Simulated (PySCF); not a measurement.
## Two runs on C$_{3}$H$_{8}$OSi

System: C$_{3}$H$_{8}$OSi, SMILES C=C(C)O[SiH3].
Method of the first run: GIAO PBE0/STO-3G NMR shielding, non-relativistic, gas phase (PySCF 2.14.0).

The geometry comes from this level: PBE0-D3(BJ)/def2-SVP. Text and figures count atoms from 1; the logs count them from 0 in places.

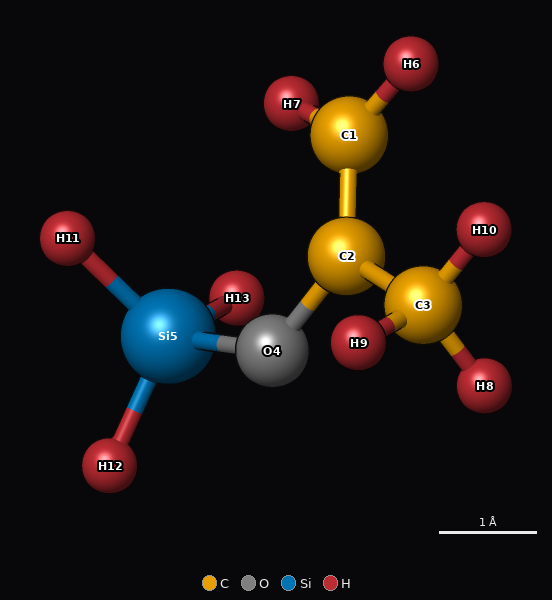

**Figure 1.** The input geometry (ball-and-stick view, seen at a tilt; atoms are numbered from 1 in the order of the input). Bond lengths as drawn: C–C 1.34 to 1.49 Å, C–H 1.09 to 1.10 Å, C–O 1.36 Å, H–Si 1.49 Å and O–Si 1.68 Å.

### Input, the first run
```
{"job": {"kind": "nmr", "xc": "PBE0", "basis": "STO-3G", "pop": true}, "charge": 0, "multiplicity": 1}
C     -0.501636     0.951460     0.997159
C     -0.574109    -0.011590     0.068452
C     -1.841710    -0.632039    -0.416585
O      0.507585    -0.545534    -0.554531
Si     2.115038    -0.104561    -0.343731
H     -1.409901     1.337640     1.459651
H      0.450217     1.378220     1.323936
H     -1.814234    -1.720449    -0.250206
H     -1.942616    -0.475621    -1.502601
H     -2.718948    -0.211848     0.090610
H      2.311943     1.340372    -0.665044
H      2.878714    -0.957009    -1.291640
H      2.551267    -0.360949     1.061071
```

The first line tells a small driver script what to run in PySCF; the rest is the geometry in Å.

Launched with:
```bash
OMP_NUM_THREADS=1 python <driver script> task.json out
```

Hardware: 1 CPU thread, shared host.

### Output (the first run)
```
coarse grid: 10928 points
cycle   1  E = -477.6397004351  dE =  3.642e-01  |g| = 5.061e-01  |ddm| = 4.337e+00
cycle   2  E = -477.5762181538  dE =  6.348e-02  |g| = 7.402e-01  |ddm| = 1.587e+00
cycle   3  E = -477.7230085217  dE = -1.468e-01  |g| = 1.279e-01  |ddm| = 9.607e-01
cycle   4  E = -477.7276099155  dE = -4.601e-03  |g| = 4.697e-02  |ddm| = 2.245e-01
cycle   5  E = -477.7282912148  dE = -6.813e-04  |g| = 9.515e-03  |ddm| = 6.965e-02
cycle   6  E = -477.7283210011  dE = -2.979e-05  |g| = 8.853e-04  |ddm| = 1.314e-02
cycle   7  E = -477.7283212153  dE = -2.141e-07  |g| = 2.772e-04  |ddm| = 1.195e-03
final grid: 99736 points
cycle   8  E = -477.6933692117  dE = -2.930e-06  |g| = 4.828e-03  |ddm| = 1.372e-02
cycle   9  E = -477.6933644253  dE =  4.786e-06  |g| = 6.190e-03  |ddm| = 1.421e-02
cycle  10  E = -477.6933759553  dE = -1.153e-05  |g| = 1.069e-03  |ddm| = 8.952e-03
cycle  11  E = -477.6933763203  dE = -3.649e-07  |g| = 1.421e-04  |ddm| = 1.470e-03
cycle  12  E = -477.6933763262  dE = -5.963e-09  |g| = 1.161e-05  |ddm| = 1.834e-04
cycle  13  E = -477.6933763263  dE = -4.206e-11  |g| = 5.118e-06  |ddm| = 2.545e-05
converged SCF energy = -477.6933763263

GIAO shielding tensors (ppm)
atom      isotropic    diamagn.    paramagn.     s11        s22        s33       span
  0 C      149.229     256.292    -107.063     73.167    167.988    206.531    133.364
  1 C      109.939     255.712    -145.773     39.021    123.963    166.832    127.812
  2 C      212.495     244.953     -32.457    204.322    205.284    227.879     23.557
  3 O      338.487     378.656     -40.169    163.412    407.977    444.072    280.660
  4 Si     562.009     868.303    -306.294    519.909    523.348    642.770    122.861
  5 H       28.836      32.500      -3.664     25.979     27.072     33.457      7.478
  6 H       29.385      34.333      -4.949     26.560     27.441     34.153      7.593
  7 H       31.062      29.890       1.171     26.109     28.794     38.282     12.173
  8 H       31.069      29.921       1.148     26.137     28.786     38.282     12.145
  9 H       31.118      30.113       1.005     25.888     29.525     37.942     12.053
 10 H       29.936      31.620      -1.685     26.324     27.685     35.798      9.474
 11 H       29.816      30.480      -0.664     25.909     27.457     36.083     10.173
 12 H       29.914      31.550      -1.635     26.300     27.625     35.818      9.518
```

For the second run the input was changed thus:
```diff
-"basis": "STO-3G"
+"basis": "6-31G"
```

What does this change do to the results?

The total energy of the second run is 3568.6 kcal/mol lower, which measures the change of settings and not a stability. The HOMO goes from −3.60 to −6.44 eV. The LUMO goes from 4.48 to 0.57 eV. The dipole moment goes from 0.79 to 0.59 D. Of all shieldings, the largest change is that of Si5, by −111.2 ppm. The number of SCF iterations is the same. The basis functions go from 37 to 65.

### Output (the second run)
```
coarse grid: 10928 points
cycle   1  E = -483.3474172477  dE =  4.929e-01  |g| = 6.214e-01  |ddm| = 3.176e+00
cycle   2  E = -483.2550704906  dE =  9.235e-02  |g| = 9.350e-01  |ddm| = 1.490e+00
cycle   3  E = -483.4284451783  dE = -1.734e-01  |g| = 1.199e-01  |ddm| = 9.550e-01
cycle   4  E = -483.4315608304  dE = -3.116e-03  |g| = 3.837e-02  |ddm| = 1.485e-01
cycle   5  E = -483.4318847679  dE = -3.239e-04  |g| = 1.639e-02  |ddm| = 4.911e-02
cycle   6  E = -483.4319579583  dE = -7.319e-05  |g| = 1.110e-03  |ddm| = 1.715e-02
cycle   7  E = -483.4319583416  dE = -3.833e-07  |g| = 3.045e-04  |ddm| = 1.927e-03
final grid: 99736 points
cycle   8  E = -483.3803085395  dE = -5.075e-06  |g| = 7.427e-03  |ddm| = 1.413e-02
cycle   9  E = -483.3802967365  dE =  1.180e-05  |g| = 1.078e-02  |ddm| = 1.528e-02
cycle  10  E = -483.3803205233  dE = -2.379e-05  |g| = 1.465e-03  |ddm| = 9.870e-03
cycle  11  E = -483.3803210471  dE = -5.238e-07  |g| = 1.862e-04  |ddm| = 1.648e-03
cycle  12  E = -483.3803210553  dE = -8.226e-09  |g| = 5.374e-05  |ddm| = 2.067e-04
cycle  13  E = -483.3803210561  dE = -8.032e-10  |g| = 1.215e-05  |ddm| = 7.927e-05
converged SCF energy = -483.3803210561

GIAO shielding tensors (ppm)
atom      isotropic    diamagn.    paramagn.     s11        s22        s33       span
  0 C      111.731     259.690    -147.959     35.014    135.385    164.794    129.780
  1 C       44.740     245.961    -201.221    -55.567     67.923    121.864    177.432
  2 C      175.120     248.240     -73.120    156.281    168.388    200.690     44.409
  3 O      244.810     403.729    -158.919    140.080    265.567    328.783    188.702
  4 Si     450.820     880.340    -429.519    407.901    412.335    532.224    124.323
  5 H       28.484      31.033      -2.548     26.030     27.664     31.759      5.729
  6 H       28.633      32.470      -3.837     26.341     26.506     33.050      6.709
  7 H       30.429      29.102       1.327     26.697     28.870     35.720      9.024
  8 H       30.422      29.107       1.315     26.704     28.855     35.708      9.004
  9 H       30.989      29.597       1.392     26.618     30.119     36.229      9.611
 10 H       27.464      29.164      -1.701     23.913     25.755     32.722      8.809
 11 H       27.542      29.409      -1.867     23.589     26.040     32.997      9.408
 12 H       27.447      29.146      -1.699     23.853     25.704     32.785      8.933
```

### The two runs side by side

```csv
quantity,the first run,the second run
outcome,converged,converged
total energy (hartree),−477.693376,−483.380321
HOMO (eV),−3.60,−6.44
LUMO (eV),4.48,0.57
dipole moment (D),0.79,0.59
shielding of C1 (ppm),149.2,111.7
shielding of C2 (ppm),109.9,44.7
shielding of C3 (ppm),212.5,175.1
shielding of O4 (ppm),338.5,244.8
shielding of Si5 (ppm),562.0,450.8
shielding of H11 (ppm),29.9,27.5
shielding of H13 (ppm),29.9,27.4
SCF iterations,13,13
basis functions,37,65
wall time (shared host),2.6 s,4.8 s
```

Hardware used for the timed runs behind this: one thread of Arm Neoverse V2. The machines were shared with other jobs.
